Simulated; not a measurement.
# The potential across four layers of 1T-CdI₂

Four layers of 1T-CdI₂ between vacuum on both sides (PBE-D3(BJ), 12 × 12 k-points in the plane). The curve is the electrostatic potential energy of an electron, averaged over planes parallel to the surface; zero is the valence edge.

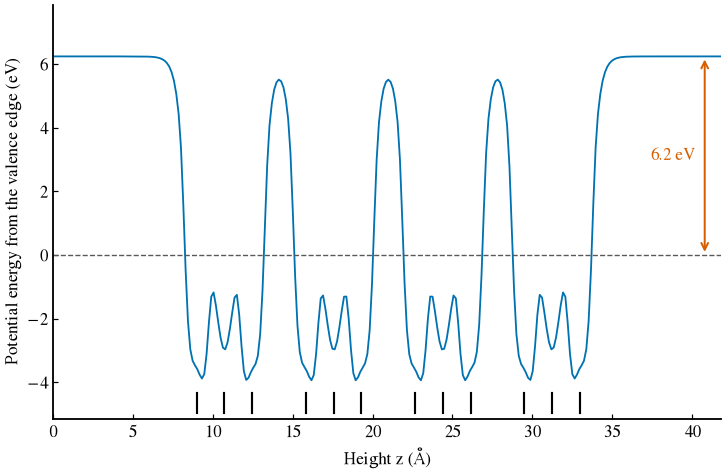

Away from the layers the potential is flat, and its height above the valence edge is the ionisation energy: 6.2 eV on both faces. The ticks at the foot mark the 12 atomic layers, 24.0 Å from the first to the last. Near the atoms the curve depends on how their cores are smoothed; only its flat parts count here. PBE puts the valence edge too high as a rule, so measured ionisation energies tend to be larger.

Unless a measurement is named, the values are calculated.

Cost of the run (SCF, bands and DOS, PBE-D3(BJ), CdI2, 12 atoms, k-mesh 12×12×1, cutoff 420 eV): 87 s of wall time on 4 threads of Intel Xeon Platinum 8488C (Sapphire Rapids), shared host.
